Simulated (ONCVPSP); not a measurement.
```
Element                 : La
Generator               : ONCVPSP 4.0.1
Type                    : optimised norm-conserving Vanderbilt (ONCV)
Functional              : PBEsol
Relativity              : fully relativistic
Frozen core             : [Kr] 4d10
Valence charge          : 11
Reference configuration : 5s2 5p6 5d1 6s2
Partial waves           : 5s+6s: rc 1.95 bohr, ncon 4, nbas 8, qcut 5.2 1/bohr, 2 projectors; 5p: rc 2.35 bohr, ncon 4, nbas 8, qcut 7.2 1/bohr, 2 projectors, debl 2.9 Ha; 5d: rc 3.45 bohr, ncon 4, nbas 8, qcut 5.5 1/bohr, 2 projectors, debl 3.6 Ha; f scattering state at 0.44 Ha: rc 3.50 bohr, ncon 3, nbas 7, qcut 3.1 1/bohr, 1 projector
Local potential         : polynomial inside 1.40 bohr (lpopt 5, dvloc0 -1 Ha)
Core correction         : Teter function, fcfact 4, rcfact 1.75
```

In the f channel the program set the typed energies aside and used -0.157 Ha.

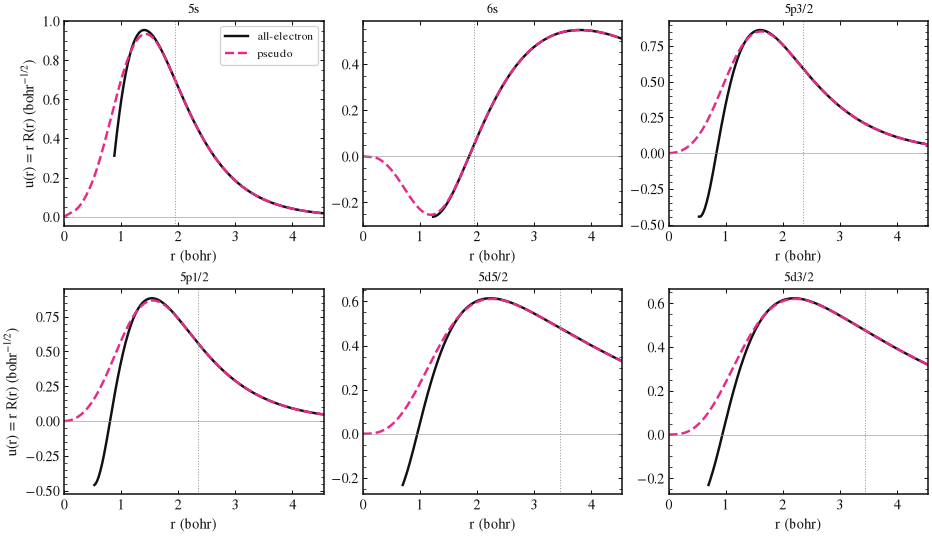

Pseudo-waves (dashed) against the all-electron radial functions (solid). Dotted lines mark the matching radii. The all-electron curves start outside the innermost oscillations, which aren't drawn.

Pseudo-waves: 5s has no node; 6s has a node at about 1.9 bohr; 5p3/2 has no node; 5p1/2 has no node; 5d5/2 has no node; 5d3/2 has no node. A node in 6s is expected, since a lower shell of the same l is also in the valence and the two must stay orthogonal.

- Cutoffs needed: 13 Ha and 16 Ha (the cutoffs at which the residual kinetic energy of the hardest occupied pseudo-wave falls to 1 and 0.1 mHa per electron)
- Ghost test: GHOST(-) flagged for s at -36.0 eV; GHOST(+) flagged for p3/2 at 134.8 eV, p1/2 at 156.3 eV
- Largest excitation error: -54 meV (all-electron minus pseudo) for 5s2 5p6 5d0 6s0, out of 4 test configurations
- rms error of d²Exc/dni dnj: 5.62 mHa without and 1.24 mHa with the model core

Run time: the ONCVPSP run behind this took 10 s (wall time) on one thread (processor not recorded).
